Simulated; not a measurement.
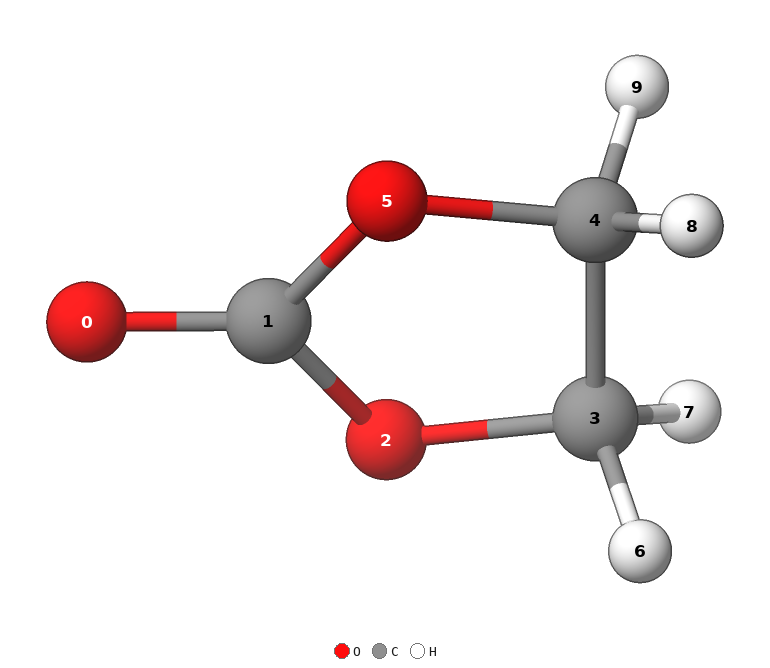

The picture shows the input geometry. Atoms are numbered from 0, in the order of the input.

Input:

```yaml
crystal:
  periodic: [false, false, false]
  atoms:
    - {symbol: O, position_ang: [-1.440825, -0.485608, 2.202699]}
    - {symbol: C, position_ang: [-0.800403, -0.273341, 1.229493]}
    - {symbol: O, position_ang: [-0.833362, -1.021166, 0.106398]}
    - {symbol: C, position_ang: [0.183820, -0.585186, -0.784975]}
    - {symbol: C, position_ang: [0.520942, 0.803103, -0.260255]}
    - {symbol: O, position_ang: [0.066398, 0.751112, 1.085089]}
    - {symbol: H, position_ang: [1.029829, -1.274793, -0.722221]}
    - {symbol: H, position_ang: [-0.210786, -0.584055, -1.800114]}
    - {symbol: H, position_ang: [1.587280, 1.024715, -0.266030]}
    - {symbol: H, position_ang: [-0.019796, 1.593920, -0.786984]}
basis:
  gaussian: {orbitals: "6-31G*"}
hamiltonian: {xc: {name: r2SCAN}, dispersion: rvv10}
md: {timestep: 2 fs, n_steps: 20, ensemble: nve, temperature: 500, initial_velocities: maxwell_boltzmann, seed: 886}
```

It was started with:

```sh
dft run in.yaml --threads 4 --pin off --events-out ev --progress --plain --max-ram 10444MiB
```

What the program printed (its end):

```
mean field -9310.12017910 eV, -342.1406059558 hartree, gradient 1.1e-5 eV, S^2 0.000000; 1 other end points of the search recorded, 0 dependent functions left out
the calculation of the forces begins
reference -9310.12018446 eV, -342.1406061529 hartree; 23, 23 occupied and 75, 75 virtual orbitals, 1074 factors
md step    20: t =    40.00 fs  T =   202.5 K  F+E_penalty+E_count = -9310.12017910 eV  E_kin = 0.209440 eV  conserved = -9309.91073888 eV  (52 SCF iters)
Total energy: -9310.12018446 eV, -342.1406061529 hartree
Atom 0 at    -1.395927    -0.527076     2.209019 Å, force    -1.106437    -0.504261     1.608567 eV/Å
Atom 1 at    -0.797896    -0.267753     1.227859 Å, force     0.235710     0.159672    -0.782416 eV/Å
Atom 2 at    -0.826635    -0.979005     0.087787 Å, force    -1.874710    -1.399244     1.266538 eV/Å
Atom 3 at     0.166376    -0.626075    -0.782905 Å, force     0.525551     0.636052    -0.860938 eV/Å
Atom 4 at     0.590573     0.786954    -0.235841 Å, force    -0.977451    -1.476217    -0.421375 eV/Å
Atom 5 at    -0.024479     0.814400     1.085002 Å, force     1.603128     0.849565    -1.100270 eV/Å
Atom 6 at     0.885527    -1.435538    -0.792103 Å, force     0.960641     0.019829     0.196168 eV/Å
Atom 7 at    -0.310076    -0.660342    -1.766965 Å, force     0.305020     0.646766    -0.328463 eV/Å
Atom 8 at     1.648642     0.947066    -0.233061 Å, force     0.784338     0.087418     0.567780 eV/Å
Atom 9 at     0.133731     1.506158    -0.882858 Å, force    -0.455790     0.980420    -0.145589 eV/Å
Dipole moment:     0.594101     0.164903    -0.894504 e Å
```

Self-consistency was reached.

Timing: a run of the calculation behind this (10 atoms in its input) took 69 s of wall time on 4 threads of Arm Neoverse V1. The host was shared, and the program was a development build.
